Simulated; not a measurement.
# CH5AlBN (SMILES [BH2][Al]1[CH2][NH]1): what the fields show

Input

```
crystal:
  periodic: [false, false, false]
  atoms:
    - { symbol: B, position_ang: [-0.91902, 1.75936, -1.3498] }
    - { symbol: Al, position_ang: [-0.17893, 0.29963, -0.09641] }
    - { symbol: C, position_ang: [0.80653, -1.32763, 0.32553] }
    - { symbol: "N", position_ang: [0.11099, -0.50464, 1.44772] }
    - { symbol: H, position_ang: [-0.87017, 1.64228, -2.51952] }
    - { symbol: H, position_ang: [-1.44916, 2.73288, -0.95184] }
    - { symbol: H, position_ang: [0.41675, -2.34895, 0.27589] }
    - { symbol: H, position_ang: [1.8877, -1.38605, 0.48035] }
    - { symbol: H, position_ang: [0.19531, -0.86688, 2.38807] }
basis:
  gaussian: { orbitals: def2-SVP }
hamiltonian:
  xc: { name: BHLYP }
relax:
  f_tol: 0.015
  max_steps: 40
output:
  orbitals: {}
```

Command:

```sh
dft run input.yaml --threads 1 --pin off --max-ram 2048MiB --backend cpu --events-out ev --progress --plain --runs-dir out
```

The fields are those of the relaxed geometry.

Theory: RKS BHLYP/def2-SVP.

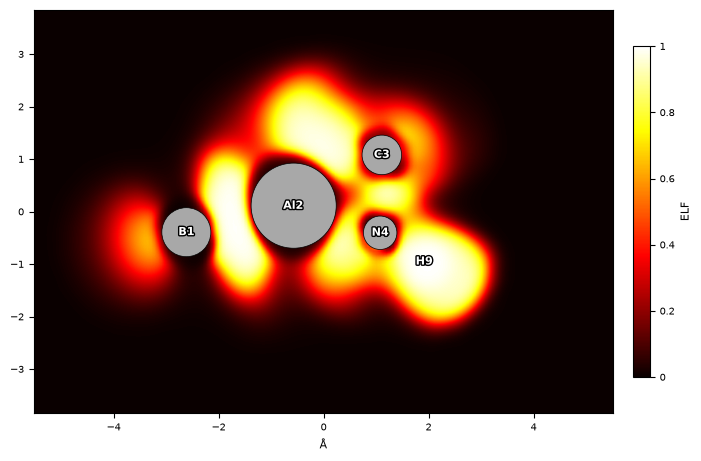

Figure 1. Electron localisation function on the plane of atoms Al2, N4 and H9. Grey discs cover the atomic cores.

### Read the bonding off the picture.

The plane passes through B, Al, C, N and H nuclei.
C–N (1.48 Å): the ELF peaks at about 0.90 between the atoms: localised, covalent bonding.
Al–N (1.73 Å): the ELF peaks at about 0.80 in the valence shell of N, 0.6 Å from its nucleus, and is about 0.40 at the midpoint.
C–Al (1.94 Å): the ELF peaks at about 0.80 in the valence shell of C, 0.7 Å from its nucleus, and is about 0.55 at the midpoint.
Al–B (2.11 Å): the ELF peaks at about 1 between the atoms (a shared electron pair).
N–H (1.00 Å): the ELF climbs to about 1 towards the hydrogen, as it does in any bond to H; an ordinary covalent bond to hydrogen.

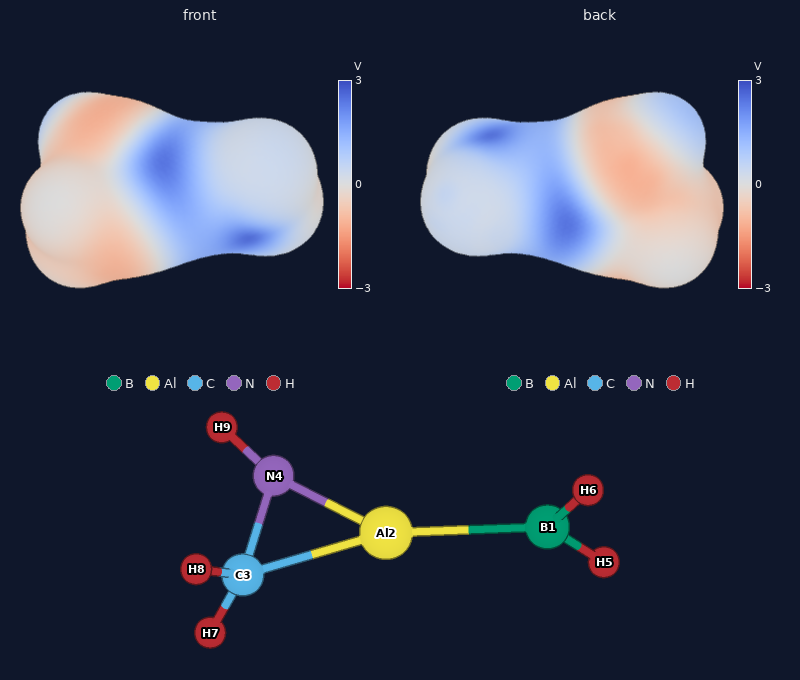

Figure 2. The electrostatic potential painted on the density surface at 0.002 e/bohr³, seen from the front and from behind; the colour scale runs from red (negative) to blue (positive). The bare structure is drawn below in the same view.

### Describe the electrostatic potential map.

The most negative region (about −1.1 V) lies over N4, the most positive (about +2.4 V) over B1 and Al2. N4 is a likely acceptor of a hydrogen bond.

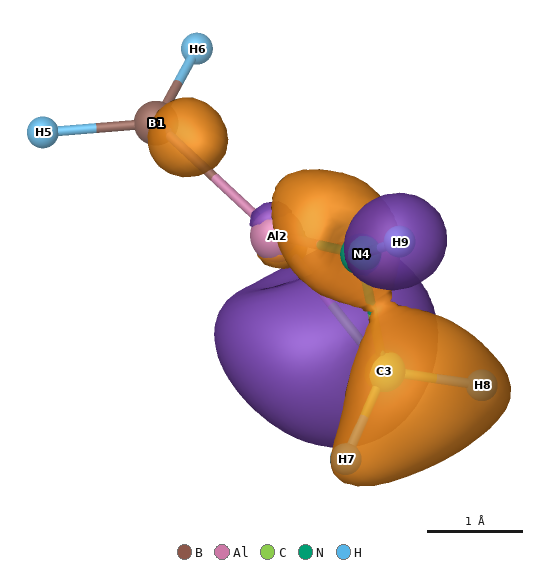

Figure 3. The HOMO−1 at ±0.15 Å⁻³ᐟ² (orange and purple are the two phases), seen at an oblique angle.

### What is the character of this orbital?

It lies mainly on C3 (about 45 %), Al2 (about 25 %) and N4 (about 10 %). Its energy is −7.38 eV.

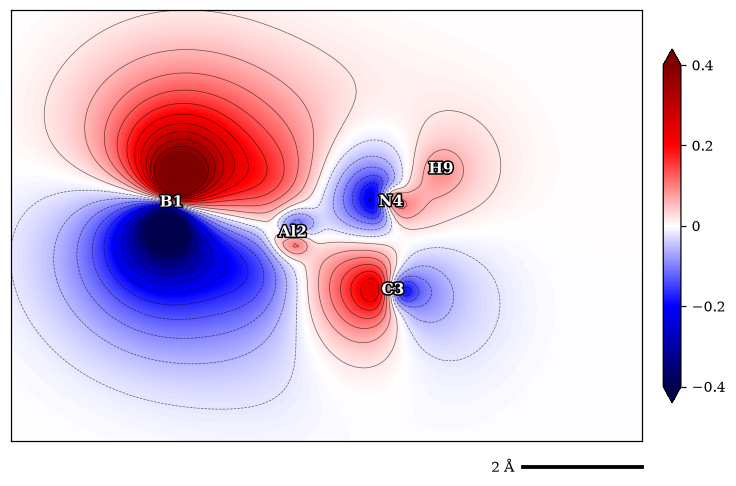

Figure 4. The LUMO on the plane of atoms Al2, N4 and C3 (values in Å⁻³ᐟ²; the overall sign is arbitrary).

### Describe this orbital and give its energy.

By Hirshfeld shares it lies mainly on B1 (about 60 %), Al2 (about 20 %), H6 (about 5 %) and H5 (about 5 %). Its energy is −1.73 eV.

Timing: the BHLYP/def2-SVP relaxation behind this (9 atoms in its input) needed 76 s on one thread of Arm Neoverse V1, with a peak memory of 0.16 GiB. The host was shared with other jobs. The program was a development build.
